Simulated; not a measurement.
# Si(111) with OH on 75 % of the top atoms and H on the rest: bands and core levels, part 2 of 3

What would XPS and angle-resolved spectra of Si(111) with OH on 75 % of the top atoms and H on the rest look like?

DFT, PBE, plane-wave PAW, scalar-relativistic; PAW set soft_1.

So far, gap on the k-mesh (eV): step 2 (relaxation) 0.997.

### Step 3. Layer-resolved bands, DOS and potential

The main run: bands along the zone's path, each state's share in the top and middle regions, the DOS and the planar potential. The cell holds 4 small cells, so the bands are unfolded.

input.yaml

```yaml
crystal:
  lattice:
    - [7.6791796437, 0.0, 0.0]
    - [3.8395898218, 6.6503646517, 0.0]
    - [0.0, 0.0, 24.6337769138]
  atoms:
    - { symbol: H, position: [0.0359120845, 0.0489214196, 0.7202822353] }
    - { symbol: H, position: [0.6017238216, 0.0121013554, 0.7170066786] }
    - { symbol: H, position: [0.0282300114, 0.5815972152, 0.7179789632] }
    - { symbol: O, position: [-0.0217114538, -0.0176088873, 0.6994655703] }
    - { symbol: O, position: [0.4986662214, -0.0070687378, 0.6998060234] }
    - { symbol: O, position: [-0.0085894418, 0.4927662939, 0.6995526381] }
    - { symbol: H, position: [0.4983038408, 0.4969641652, 0.6919350048] }
    - { symbol: Si, position: [-0.0044857692, -0.0037942974, 0.631146895] }
    - { symbol: Si, position: [0.5002828181, -0.0014672887, 0.6315478775] }
    - { symbol: Si, position: [-0.0007463171, 0.4978929579, 0.6313175179] }
    - { symbol: Si, position: [0.4986722252, 0.498817903, 0.6308962764] }
    - { symbol: Si, position: [0.8326417266, 0.3310761662, 0.5999889308] }
    - { symbol: Si, position: [0.3327187149, 0.3318158692, 0.5991891637] }
    - { symbol: Si, position: [0.8315232049, 0.8298093405, 0.598128697] }
    - { symbol: Si, position: [0.3312672738, 0.8333560822, 0.6005127501] }
    - { symbol: Si, position: [0.8339904847, 0.3328834956, 0.5038160172] }
    - { symbol: Si, position: [0.3333024643, 0.3331805124, 0.5033535872] }
    - { symbol: Si, position: [0.8335454071, 0.8329327869, 0.5025075571] }
    - { symbol: Si, position: [0.3327946817, 0.8343173369, 0.5041330137] }
    - { symbol: Si, position: [0.1667221348, 0.1666917551, 0.4710875655] }
    - { symbol: Si, position: [0.6666414864, 0.1671430306, 0.471002371] }
    - { symbol: Si, position: [0.1676274964, 0.6665647678, 0.4710317668] }
    - { symbol: Si, position: [0.6659953925, 0.6663009769, 0.4711394831] }
    - { symbol: Si, position: [0.166666667, 0.166666667, 0.375247085] }
    - { symbol: Si, position: [0.666666667, 0.166666667, 0.375247085] }
    - { symbol: Si, position: [0.166666667, 0.666666667, 0.375247085] }
    - { symbol: Si, position: [0.666666667, 0.666666667, 0.375247085] }
    - { symbol: Si, position: [0.0, 0.0, 0.343430893] }
    - { symbol: Si, position: [0.5, 0.0, 0.343430893] }
    - { symbol: Si, position: [0.0, 0.5, 0.343430893] }
    - { symbol: Si, position: [0.5, 0.5, 0.343430893] }
    - { symbol: H, position: [0.0, 0.0, 0.284162677] }
    - { symbol: H, position: [0.5, 0.0, 0.284162677] }
    - { symbol: H, position: [0.0, 0.5, 0.284162677] }
    - { symbol: H, position: [0.5, 0.5, 0.284162677] }
kpoints:
  mp_grid: { grid: [3, 3, 1] }
scf:
  occupations: { method: fermi_dirac, width: 0.02 }
  n_extra_bands: 36
hamiltonian:
  xc: pbe
  pseudopotentials: { kind: paw, paw: { folder: soft_1 } }
output:
  forces: true
  write_potential: true
  volumetric_format: []
  dos:
    projected:
      site_lists:
        adsorbate: [3, 0, 4, 1, 5, 2, 6]
        layer_1: [7, 8, 9, 10]
        layer_2: [11, 12, 13, 14]
        layer_3: [15, 16, 17, 18]
        middle: [19, 20, 21, 22]
        other_layers: [23, 24, 25, 26, 27, 28, 29, 30, 31, 32, 33, 34]
    de: 0.05
    e_range: [-30, 12]
    method: { smearing: { sigma: 0.12, scheme: gaussian } }
  eigenstates:
    kpoints:
      - [0.33333333, -0.33333333, 0.0]
      - [0.25, -0.375, 0.0]
      - [0.16666667, -0.41666667, 0.0]
      - [0.08333333, -0.45833333, 0.0]
      - [0.0, 0.5, 0.0]
      - [-0.08333333, 0.45833333, 0.0]
      # [... 29 more points ...]
      - [0.25, 0.5, 0.0]
      - [0.29166667, -0.41666667, 0.0]
    e_range: [-8.0, 6.0]
    unfold:
      supercell_matrix: [[2, 0, 0], [0, 2, 0], [0, 0, 1]]
      layers:
        axis: 3
        edges: [0.121784, 0.38618, 0.397854, 0.606591, 0.615913, 0.882658]
efield:
  axis: 3
  dipole_correction: true
```

Launch:

```sh
dft run input.yaml --threads 4 --pin off --max-ram 11264MiB --backend cpu --events-out ev --progress --plain --runs-dir out
```

Numbers of over 12 decimals in the logs are rounded to 6 here.

Log:

```text
[...]
Crystal: 35 atoms, lattice volume = 1258.031 Å³
Basis set: ecut = 420 eV, 24545 PW (Γ), exchange–correlation on 108×108×360 points (8 copies of the dense FFT grid, shifted against one another)
Bands: 97, of which v1, the nominal top of the filled ones, is band 61 counted from 1 (60 counted from 0)
Symmetry: 1 space group operations
[...]
k-points: 5 of 9 (time reversal used)
[...]
SCF iter   1: F=—  HF=-17097.987189 eV  |F-HF|=—  |Δ(HF+E_count)|=         —  Δρ=5.09e-2  dr2=3.08e1  ethr=3.10e-3  p=0.000 e·Å  D=2.53e-9 V/Å  ΔV_dip=-0.00 eV  dr2_dipole=3.01e-2  V_vac-E_F(+/−)=6.26/6.26 eV  ⟨swp⟩=9.2  Hψ=3015  notcnv=0  defer=69
[...]
SCF iter  11: F=-17089.397631 eV  HF=-17089.397631 eV  |F-HF|=5.84e-8  |Δ(HF+E_count)|=   1.86e-7  Δρ=2.86e-6  dr2=8.53e-8  ethr=8.20e-11  p=0.035 e·Å  D=4.99e-3 V/Å  ΔV_dip=-0.12 eV  dr2_dipole=2.02e-11  V_vac-E_F(+/−)=3.94/4.06 eV  ⟨swp⟩=26.6  Hψ=5815  notcnv=0
SCF 1 converged in 11 iterations: F = -17089.397631 eV  dr2 = 8.53e-8
[...]
NSCF: frozen V_eff on 37 k-points
efield: sawtooth ramp at fractional position 0.9522 (kept from the solve that this one continues, or follows in the run), width 0.1000; the density the first Hamiltonian is built on has a dipole p = 0.035 e·Å; the dipole correction subtracts the counter field D = 4.99e-3 V/Å, which shifts the + side's vacuum level by -0.12 eV against the − side's; the planar-averaged density in the ramp window peaks in size at 3.0e-6 e/Å³
[...]
SCF converged after 11 iterations
Free energy (F): -17089.397631 eV
[...]
Internal energy: -17089.397631 eV  (E = F + TS)
E sigma→0 (E₀):  -17089.397631 eV
Fermi energy:    0.391738 eV
Dipole field:    D = 0.004992 V/Å  (p = 0.034706 e·Å, saw-weighted, corrected)
Work function:   Φ+ = 3.9409 eV   Φ− = 4.0639 eV
[...]
--- Forces (eV/Å), atoms counted from 1 ---
  atom   1  H      0.00137707    -0.00066239     0.00079050
  atom   2  H      0.00617810     0.00141112     0.00532978
  atom   3  H     -0.01095618    -0.00825615    -0.01190569
  atom   4  O      0.00048004     0.00335127     0.00089686
  atom   5  O     -0.00691485    -0.00294616     0.00602659
  atom   6  O      0.00969994     0.00579881     0.01621438
  atom   7  H     -0.00117911    -0.00030388     0.00155895
  atom   8  Si    -0.00247122    -0.00641255    -0.00027263
  atom   9  Si     0.00045893     0.00273678    -0.01288379
  atom  10  Si     0.00182966     0.00752578    -0.00526435
  atom  11  Si     0.00142019    -0.00078336    -0.00025253
  atom  12  Si     0.00084059     0.00060738     0.00567234
  atom  13  Si    -0.00127052    -0.00288154    -0.00100017
  atom  14  Si    -0.00040769    -0.00131658     0.00093297
  atom  15  Si     0.00079545     0.00301919    -0.00658708
  atom  16  Si     0.00082879    -0.00147078    -0.00188019
  atom  17  Si    -0.00060697     0.00067973     0.00158302
  atom  18  Si    -0.00196660     0.00185003    -0.00363095
  atom  19  Si     0.00150590    -0.00005529     0.00496471
  atom  20  Si     0.00069993     0.00019857    -0.00106505
  atom  21  Si    -0.00056880    -0.00110698     0.00030720
  atom  22  Si    -0.00038709    -0.00036027     0.00024956
  atom  23  Si     0.00015868     0.00118854    -0.00010050
  atom  24  Si    -0.01205717    -0.01137244    -0.06957437
  atom  25  Si     0.01441170     0.01416934    -0.08957948
  atom  26  Si     0.02980856     0.00699399    -0.08380664
  atom  27  Si    -0.03251547    -0.01214534    -0.06503495
  atom  28  Si    -0.00313924    -0.00141042     0.84184035
  atom  29  Si     0.00230293     0.00098091     0.85947978
  atom  30  Si     0.00135696     0.00011957     0.86670834
  atom  31  Si    -0.00028733     0.00109815     0.82753826
  atom  32  H     -0.00006168    -0.00013014    -0.77286226
  atom  33  H      0.00092590    -0.00079567    -0.77060689
  atom  34  H      0.00004536     0.00205274    -0.76983267
  atom  35  H     -0.00032642    -0.00136557    -0.77399396
  max |Σ_I F_I| component: 4.05e-5 eV/Å
--- Band table (eV; the first three rows and the last of 5) ---
  k-point 0: bands = [... 57 lower, -0.5939, -0.5437, -0.1589, -0.0986, 0.8983, 0.9022, 0.9109, 1.3596, ... 32 higher]
  k-point 1: bands = [... 57 lower, -1.4812, -1.1575, -1.0611, -0.5395, 1.0338, 1.6231, 1.6933, 1.7852, ... 32 higher]
  k-point 2: bands = [... 57 lower, -1.4910, -1.1506, -1.0578, -0.5355, 1.0331, 1.6204, 1.7039, 1.7882, ... 32 higher]
  k-point 4: bands = [... 57 lower, -1.7902, -1.4700, -1.4342, -1.3257, 1.9631, 2.0091, 2.1520, 2.4638, ... 32 higher]
```

Elapsed: 4.3 min, on 4 threads of Intel Xeon at 2.70GHz, shared host; peak memory 4.7 GiB; 17 min of CPU time.

This step gave:

- Fermi energy: 0.3917 eV
- zero of energy: valence-band maximum
- share of occupied states in no projected shell: 0.0118 of the occupied states in the window

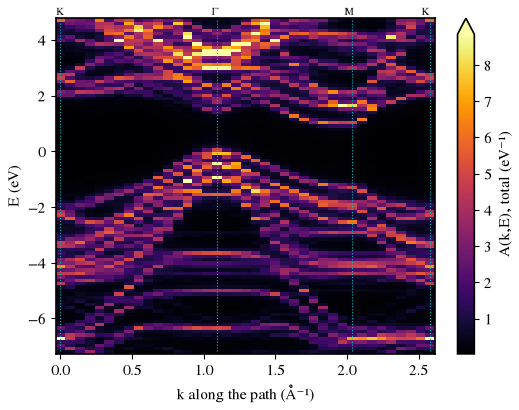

A(k,E), total over k along the path and E. Zero: valence-band maximum.

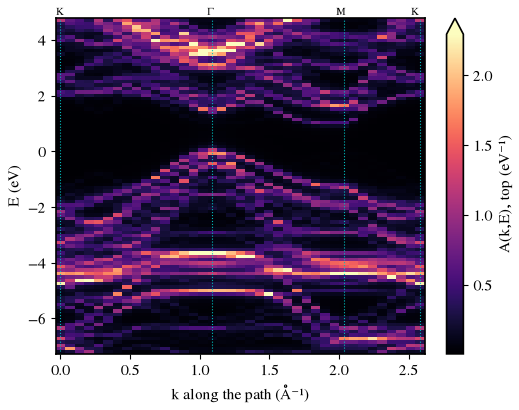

A(k,E), top over k along the path and E. Zero: valence-band maximum.

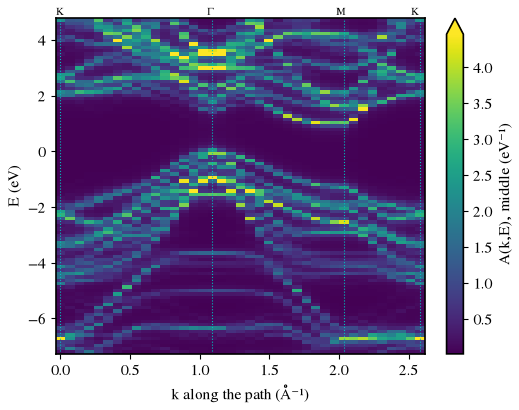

A(k,E), middle over k along the path and E. Zero: valence-band maximum.

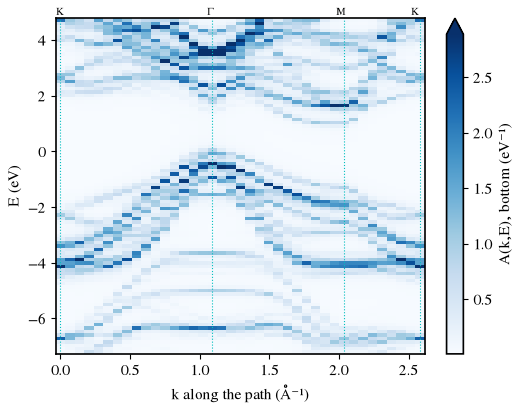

A(k,E), bottom over k along the path and E. Zero: valence-band maximum.

Peaks of A(k,E) at the labelled points: for each region the eleven nearest the zero at most, each over 6 % of that point's highest, less those above the energy where the solved bands run out; weight and spread sum the levels within three half widths or 0.3 eV, so near peaks share levels. Peaks of the spectral function, the first 40 of 132 rows:

| point | weight on | E (eV) | A (1/eV) | weight near the peak | rms spread of levels (eV) |
| --- | --- | --- | --- | --- | --- |
| K | total | -3.63 | 1.732 | 1.09 | 0.118 |
| K | total | -3.37 | 6.273 | 1.768 | 0.12 |
| K | total | -3.25 | 5.097 | 1.662 | 0.091 |
| K | total | -3.07 | 1.381 | 1.735 | 0.137 |
| K | total | -2.77 | 0.733 | 0.236 | 0.227 |
| K | total | -2.33 | 6.38 | 1.667 | 0.089 |
| K | total | -2.19 | 4.671 | 1.6 | 0.08 |
| K | total | -1.89 | 2.049 | 0.957 | 0.154 |
| K | total | 2.07 | 5.46 | 0.967 | 0.023 |
| K | total | 2.57 | 8.482 | 1.991 | 0.075 |
| K | total | 2.73 | 4.913 | 1.991 | 0.075 |
| K | top | -3.63 | 0.527 | 0.159 | 0.15 |
| K | top | -3.25 | 1.553 | 0.378 | 0.1 |
| K | top | -3.05 | 0.559 | 0.35 | 0.162 |
| K | top | -2.77 | 0.332 | 0.106 | 0.2 |
| K | top | -2.33 | 0.793 | 0.292 | 0.102 |
| K | top | -2.19 | 1.106 | 0.277 | 0.087 |
| K | top | -1.89 | 0.807 | 0.306 | 0.164 |
| K | top | 2.07 | 0.93 | 0.168 | 0.029 |
| K | top | 2.57 | 1.064 | 0.26 | 0.077 |
| K | top | 2.73 | 0.688 | 0.26 | 0.077 |
| K | top | 3.49 | 0.174 | 0.036 | 0.135 |
| K | middle | -3.95 | 0.861 | 0.42 | 0.089 |
| K | middle | -3.61 | 0.642 | 0.453 | 0.107 |
| K | middle | -3.37 | 2.594 | 0.731 | 0.116 |
| K | middle | -3.25 | 2.149 | 0.689 | 0.089 |
| K | middle | -3.07 | 0.544 | 0.712 | 0.127 |
| K | middle | -2.33 | 3.818 | 1.017 | 0.088 |
| K | middle | -2.19 | 2.93 | 0.973 | 0.077 |
| K | middle | -1.89 | 1.031 | 0.553 | 0.144 |
| K | middle | 2.07 | 3.782 | 0.671 | 0.022 |
| K | middle | 2.57 | 4.579 | 1.076 | 0.075 |
| K | middle | 2.73 | 2.667 | 1.076 | 0.075 |
| K | bottom | -4.39 | 0.702 | 0.517 | 0.135 |
| K | bottom | -4.13 | 2.922 | 1.038 | 0.133 |
| K | bottom | -3.95 | 3.211 | 0.942 | 0.094 |
| K | bottom | -3.63 | 0.434 | 0.433 | 0.091 |
| K | bottom | -3.37 | 2.612 | 0.539 | 0.089 |
| K | bottom | -2.33 | 1.479 | 0.294 | 0.071 |
| K | bottom | 2.07 | 0.652 | 0.112 | 0.023 |

The DOS has structure finer than the step of the table below, so its rows give means over 2 eV, whole bins alone (the curve runs from -22.6 to 4.52 eV). Peaks (eV: height): total -4.1: 24.5, -2.9: 25.5, -1.7: 25.3, 4.2: 40.7; Si 3p -2.9: 20.6, -2.3: 20.7, -1.7: 21.7, 4.2: 20.8; Si 3s -10.7: 8.10, -9.9: 7.66, -9.7: 7.72, -9.3: 8.90; O 2p -9.3: 2.79, -8.0: 4.46, -5.1: 3.60, -4.4: 6.90; H 1s -20.6: 2.31, -6.4: 1.68, -4.1: 2.99, 4.1: 2.05.

The DOS by E, zero at the valence-band maximum; means over each step; values in states/eV/cell:

| E (eV) | total | Si 3p | Si 3s | O 2p | H 1s | O 2s |
| --- | --- | --- | --- | --- | --- | --- |
| -20 | 3.00 | 0.199 | 0.132 | 0.0726 | 0.396 | 2.17 |
| -18 | 0 | 0 | 0 | 0 | 0 | 0 |
| -16 | 0 | 0 | 0 | 0 | 0 | 0 |
| -14 | 0 | 0 | 0 | 0 | 0 | 0 |
| -12 | 0.840 | 0.106 | 0.700 | 0.0103 | 0.0139 | 8.9e-4 |
| -10 | 8.76 | 1.88 | 5.58 | 0.848 | 0.360 | 0.00701 |
| -8 | 6.72 | 1.86 | 3.14 | 1.07 | 0.527 | 0.0522 |
| -6 | 8.90 | 3.88 | 3.09 | 1.04 | 0.642 | 0.147 |
| -4 | 14.3 | 8.45 | 1.04 | 3.56 | 1.02 | 0.0692 |
| -2 | 16.5 | 14.2 | 0.646 | 0.944 | 0.474 | 0.0237 |
| 0 | 2.20 | 1.99 | 0.0621 | 0.0575 | 0.00407 | 0.00203 |
| 2 | 12.3 | 6.86 | 2.64 | 0.152 | 0.376 | 0.116 |

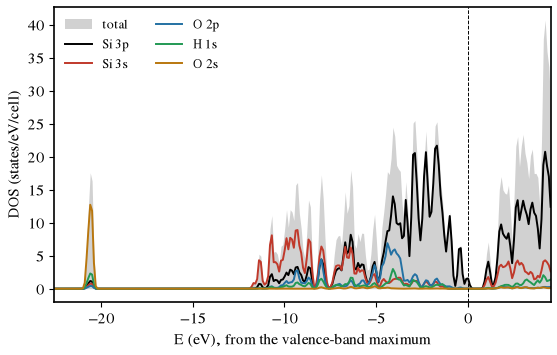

DOS, plotted against E.

Simulated valence spectra by photon energy, shown to 13 eV, since a deeper line would dwarf them at some energies; the 100 % can be that line's tail at the edge; this run's widths, added to any smearing of the DOS itself: Gaussian 0.45 eV, Lorentzian 0.05 eV. The intensity by binding energy, zero at the valence-band maximum; values in % of the maximum within 13 eV:

| binding energy (eV) | 21.2 eV | 40.8 eV | 1486.7 eV | 8047.8 eV |
| --- | --- | --- | --- | --- |
| 0 | 1.34 | 1.37 | 2.28 | 0.466 |
| 2 | 23.7 | 22.5 | 35.1 | 14.5 |
| 4 | 97.6 | 96.1 | 42.4 | 23.0 |
| 6 | 20.1 | 18.5 | 48.9 | 43.4 |
| 8 | 45.4 | 43.7 | 60.4 | 55.8 |
| 10 | 19.0 | 19.1 | 75.6 | 75.9 |
| 12 | - | 0.299 | 2.55 | 2.64 |

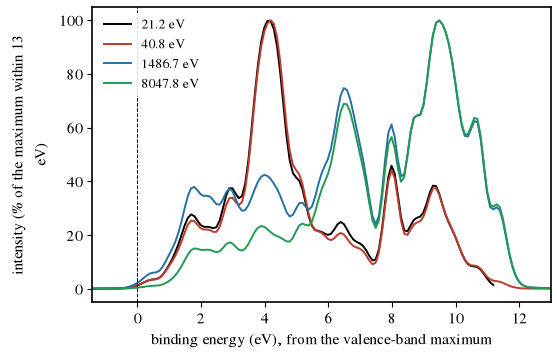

Intensity against binding energy.

Maxima picked by a test of local sharpness, so broad peaks and shoulders can be missing; peaks within 0.45 eV of a curve's cut are left out. Valence peaks, by row:

| photon energy (eV) | binding energy (eV) | height (% of the maximum within 13 eV) | main shell | its share (%) |
| --- | --- | --- | --- | --- |
| 21.2 | 9.31 | 38.77 | O 2p | 66.44 |
| 21.2 | 8.01 | 45.96 | O 2p | 70.99 |
| 21.2 | 6.41 | 24.93 | O 2p | 46.93 |
| 21.2 | 4.11 | 100 | O 2p | 80.96 |
| 21.2 | 2.91 | 37.8 | O 2p | 61.78 |
| 21.2 | 1.71 | 27.77 | O 2p | 54.46 |
| 40.8 | 20.56 | 46.36 | O 2s | 78.69 |
| 40.8 | 9.36 | 37.83 | O 2p | 77.36 |
| 40.8 | 8.01 | 44.24 | O 2p | 83.92 |
| 40.8 | 6.41 | 20.84 | O 2p | 63.89 |
| 40.8 | 4.21 | 100 | O 2p | 92.79 |
| 40.8 | 2.96 | 34.12 | O 2p | 78.28 |
| 40.8 | 1.71 | 25.6 | O 2p | 67.23 |
| 1487 | 20.56 | 214.9 | O 2s | 96.21 |
| 1487 | 11.31 | 30.46 | Si 3s | 97.39 |
| 1487 | 10.61 | 62.95 | Si 3s | 95.73 |
| 1487 | 9.46 | 100 | Si 3s | 93.84 |
| 1487 | 7.96 | 61.45 | Si 3s | 83.63 |
| 1487 | 6.51 | 74.94 | Si 3s | 81.35 |
| 1487 | 5.16 | 32.28 | Si 3s | 60.02 |
| 1487 | 4.01 | 42.45 | Si 3s | 42.35 |
| 1487 | 2.91 | 37.38 | Si 3p | 59.15 |
| 1487 | 1.76 | 38.06 | Si 3p | 68.72 |
| 8048 | 20.56 | 117.4 | O 2s | 94.43 |
| 8048 | 11.31 | 31.63 | Si 3s | 99.48 |
| 8048 | 10.61 | 64.15 | Si 3s | 99.18 |
| 8048 | 9.46 | 100 | Si 3s | 99.1 |
| 8048 | 7.96 | 56.77 | Si 3s | 95.34 |
| 8048 | 6.51 | 69.18 | Si 3s | 94.55 |
| 8048 | 5.16 | 24.35 | Si 3s | 82.73 |
| 8048 | 3.91 | 23.43 | Si 3s | 83.26 |
| 8048 | 2.91 | 17.34 | Si 3s | 75.14 |
| 8048 | 1.81 | 15.09 | Si 3s | 68.03 |

The planar mean, electrostatic potential oscillates, so the rows of the table below give means over windows of 2 Å about each position, cut where the curve ends. Its maxima inside the range that stand out by 2 % of the span (Å: eV): 10.4: 2.00, 13.5: 2.01, 16.6: 1.67. Its minima: 8.9: -10.2, 12.0: -10.2, 15.2: -10.2, 17.2: -0.0588.

From the valence-band maximum. The planar mean, electrostatic potential by z; means over each step:

| z (Å) | planar mean, electrostatic potential (eV) |
| --- | --- |
| 0 | 4.51 |
| 2 | 4.55 |
| 4 | 4.55 |
| 6 | 4.06 |
| 8 | -3.47 |
| 10 | -2.18 |
| 12 | -6.58 |
| 14 | -2.10 |
| 16 | -3.82 |
| 18 | 2.50 |
| 20 | 4.43 |
| 22 | 4.43 |
| 24 | 4.45 |

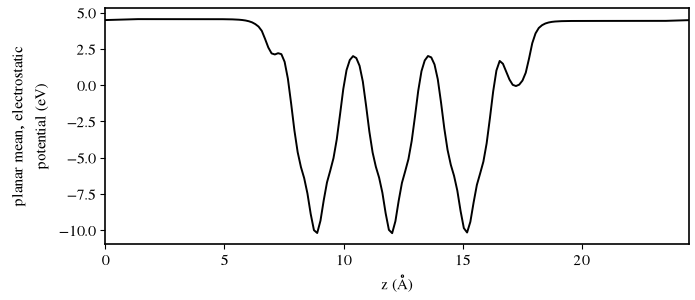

Planar mean, electrostatic potential, plotted against z.

The intensity has structure finer than the step of the table below, so its rows give means over 2 eV, whole bins alone (the curve runs from -22.6 to 1.42 eV). Peaks (eV: height): O K -9.3: 34.7, -8.0: 47.6, -4.3: 99.7; O K, E along x -8.0: 51.4, -6.4: 33.3, -5.1: 66.1, -4.3: 86.3; O K, E along y -4.0: 154; O K, E along z -9.3: 71.6, -8.0: 72.7, -4.4: 85.3; Si K-beta -6.5: 34.8, -1.8: 99.9.

Shapes are the site's partial DOS without matrix elements, which overweights lines from ligand s bands. The intensity by emission energy less the core level's binding energy, zero at the valence-band maximum; means over each step; 7 of 9 lines; values in % of the unpolarised maximum:

| emission energy less the core level's binding energy (eV) | O K | O K, E along x | O K, E along y | O K, E along z | Si K-beta | Si K-beta, E along x | Si K-beta, E along y |
| --- | --- | --- | --- | --- | --- | --- | --- |
| -20 | 1.27 | 2.62 | 0.910 | 0.270 | 1.23 | 0.238 | 0.231 |
| -18 | 0.0613 | 0.0729 | 0.0498 | 0.0613 | 0.237 | 0.206 | 0.205 |
| -16 | 0.0779 | 0.0778 | 0.0606 | 0.0952 | 0.300 | 0.297 | 0.296 |
| -14 | 0.133 | 0.123 | 0.0913 | 0.185 | 0.495 | 0.506 | 0.503 |
| -12 | 0.590 | 0.385 | 0.214 | 1.17 | 2.03 | 2.10 | 2.08 |
| -10 | 15.3 | 9.78 | 3.71 | 32.3 | 12.4 | 13.8 | 13.4 |
| -8 | 20.1 | 21.5 | 7.91 | 30.8 | 15.4 | 15.5 | 15.4 |
| -6 | 19.7 | 31.8 | 14.4 | 13.0 | 27.4 | 26.4 | 26.7 |
| -4 | 64.3 | 57.5 | 90.2 | 45.2 | 59.4 | 56.6 | 58.0 |
| -2 | 17.5 | 15.7 | 30.6 | 6.33 | 86.7 | 89.4 | 88.0 |
| 0 | 1.65 | 1.54 | 3.00 | 0.416 | 18.1 | 23.2 | 23.6 |

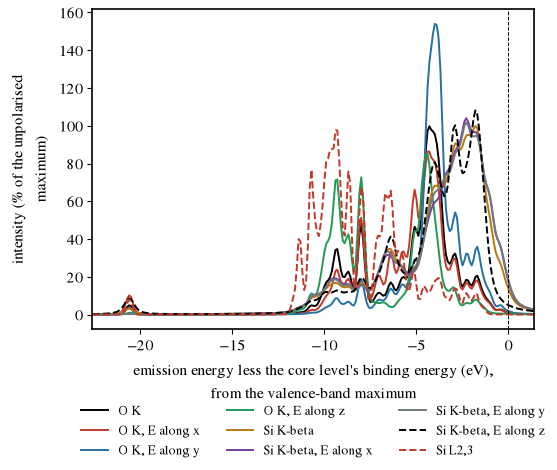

Intensity, plotted against emission energy less the core level's binding energy.

Sums over each group's atoms; left-over states aren't shared out by site. Site centres, by row:

| group | element | shell | occupied states | centre of occupied part (eV) | centre up to the window's top (eV) |
| --- | --- | --- | --- | --- | --- |
| adsorbate | O | 2s | 4.948 | -18.77 | -16.97 |
| adsorbate | O | 2p | 15.2 | -5.405 | -5.087 |
| adsorbate | H | 1s | 2.763 | -10.42 | -5.971 |
| layer 1 | Si | 3s | 4.58 | -8.619 | -5.655 |
| layer 1 | Si | 3p | 9.55 | -4.804 | -1.794 |
| layer 2 | Si | 3s | 4.891 | -7.821 | -5.373 |
| layer 2 | Si | 3p | 11.36 | -3.549 | -1.441 |
| layer 3 | Si | 3s | 4.837 | -7.988 | -5.171 |
| layer 3 | Si | 3p | 11.01 | -3.763 | -1.324 |
| middle | Si | 3s | 4.832 | -7.99 | -5.081 |
| middle | Si | 3p | 11.02 | -3.756 | -1.296 |
| other layers | Si | 3s | 9.522 | -8.129 | -5.3 |
| other layers | Si | 3p | 21.88 | -3.726 | -1.302 |
| other layers | H | 1s | 4.111 | -5.167 | -3.014 |

(Continued in part 3 of 3.)

[Logs are printed without paths, hosts, clocks, repeated set-up lines and the standing remarks that a program may print on its own settings, such as how far it seeks lower states.]

[Hosts, paths, dates, database ids (printed as entryN), source tags and the programs' standing remarks are cut or masked in the printed files.]

[Maps of the electrostatic potential energy from the program leave out the sawtooth potential of an applied field or a dipole correction, so their vacuum need not be flat; work functions include it.]
